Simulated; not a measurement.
**C3H6Be: density, localisation and related maps**

Input

```
crystal:
  periodic: [false, false, false]
  atoms:
    - symbol: C
      position_ang: [-0.199796, 0.804999, 0.937972]
    - symbol: C
      position_ang: [-0.892566, 0.268404, -0.087947]
    - symbol: C
      position_ang: [0.843799, 0.102687, 1.762130]
    - symbol: Be
      position_ang: [-0.723253, -1.292320, -0.645052]
    - symbol: H
      position_ang: [-0.596328, -2.537843, -1.098858]
    - symbol: H
      position_ang: [-0.375456, 1.842964, 1.238210]
    - symbol: H
      position_ang: [-1.607844, 0.954270, -0.555346]
    - symbol: H
      position_ang: [0.998774, -0.934770, 1.440164]
    - symbol: H
      position_ang: [0.564010, 0.088386, 2.824574]
    - symbol: H
      position_ang: [1.809839, 0.622757, 1.702302]
basis:
  gaussian:
    orbitals: def2-TZVPD
hamiltonian:
  xc: {name: PBE0}
output: {forces: true, orbitals: {seedname: orbitals}}
```

Run with:

```sh
dft run input.yaml --threads 1 --pin off --max-ram 2610MiB --events-out events.jsonl --progress --plain --runs-dir runs
```

Geometry: B3LYP/6-31G*.

The calculation used an electronic-structure code, isolated molecule in a Gaussian basis; Kohn-Sham density functional theory, functional PBE0.

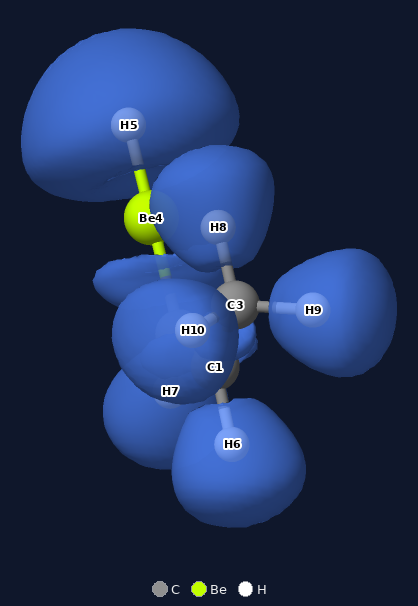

Figure 1. Isosurface of the ELF at 0.85 (blue), seen at an oblique angle. Only the valence region is drawn (cores and ρ < 0.01 e/Å³ removed).

Question: Describe the localisation domains.

Answer: The ELF exceeds this value in one region between bonded Be–C atoms (shared pairs), two regions between bonded C–C atoms (shared pairs) and six regions around hydrogen nuclei. Profiles from the grid: C–C (1.35 Å): the ELF peaks at about 0.95 between the atoms, as expected for a covalent bond. C–Be (1.67 Å): the ELF peaks at about 1 between the atoms (a shared but strongly polarised pair).

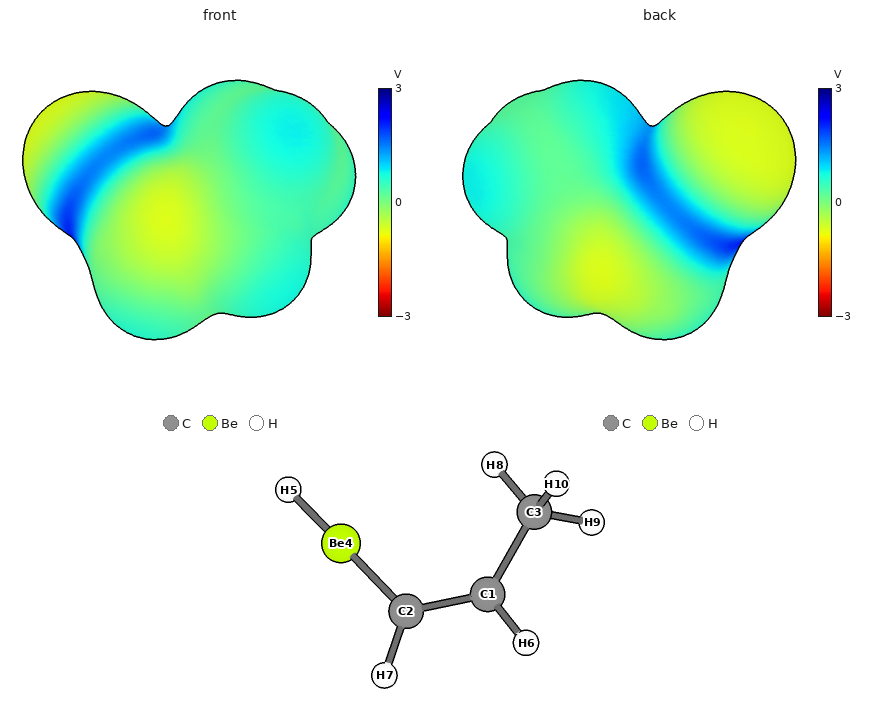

Figure 2. The molecular electrostatic potential painted on the density surface at 0.002 e/bohr³, seen from the front and from behind; red is negative and blue positive. The bare structure is drawn below in the same view.

Question: Which sites attract a positive test charge, and which a negative one?

Answer: A positive charge is drawn to the negative regions and a negative charge to the positive ones. The most negative region (about −0.7 V, or −16 kcal/mol for a unit charge) lies over C1, C2 and H5, the most positive (about +2.0 V, or +46 kcal/mol for a unit charge) over Be4.

Question: What dipole moment does the calculation give?

Answer: Its dipole moment is 1.17 D.

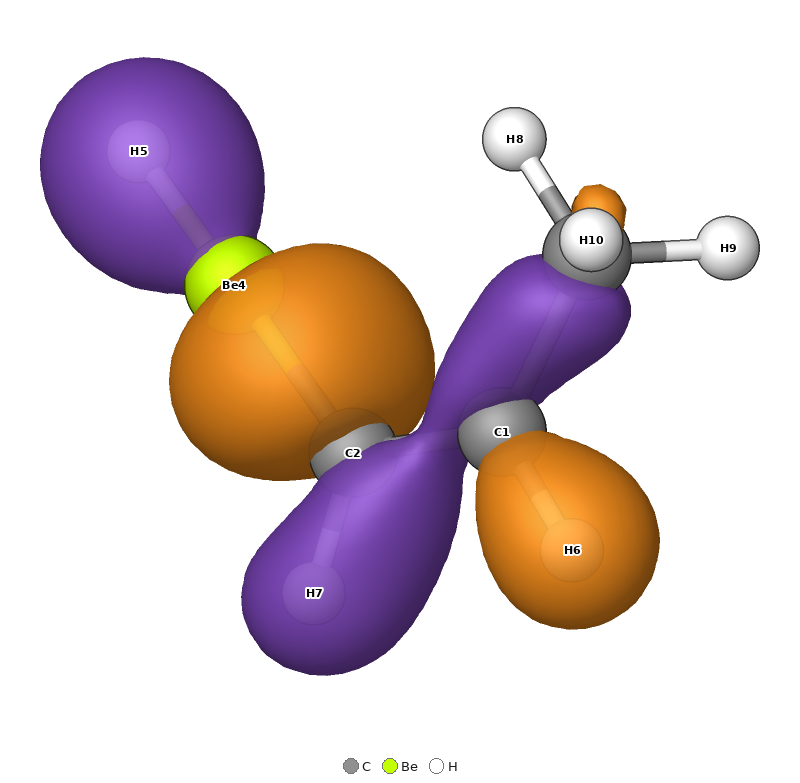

Figure 3. The HOMO−1 at ±0.15 Å⁻³ᐟ² (orange and purple are the two phases), seen at a tilt.

Question: Where does this orbital lie, and at what energy?

Answer: By Hirshfeld shares it lies mainly on C2 (about 35 %), Be4 (about 20 %), H5 (about 15 %), C1 (about 10 %), H7 (about 10 %) and H6 (about 5 %). Its energy is −8.25 eV.

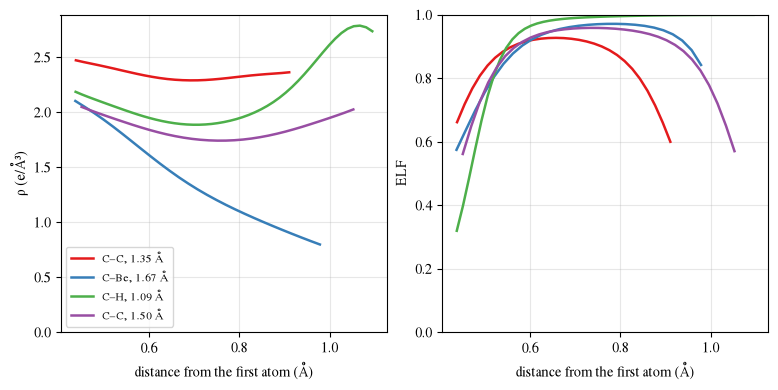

Figure 4. Electron density and electron localisation function along straight lines between neighbouring atoms. The curves leave out the atomic cores.

Question: Compare the contacts.

Answer: C–C (1.35 Å): ρ is about 2.3 e/Å³ halfway; the ELF peaks at about 0.95 between the atoms (a covalent bond).
C–Be (1.67 Å): ρ is about 1 e/Å³ halfway; the ELF peaks at about 1 between the atoms: a polar covalent bond.
C–H (1.09 Å): ρ is about 2 e/Å³ halfway; the ELF climbs to about 1 towards the hydrogen, as it does in any bond to H; a covalent bond by its length.
C–C (1.50 Å): ρ is about 1.7 e/Å³ halfway; the ELF peaks at about 0.95 between the atoms (a shared electron pair).

Run time: the run behind this (10 atoms in its input) took 15 s (wall time) on one thread of Intel Xeon at 2.5 GHz (Skylake/Cascade Lake). The host was shared, so the time is rough. The program was a development build.
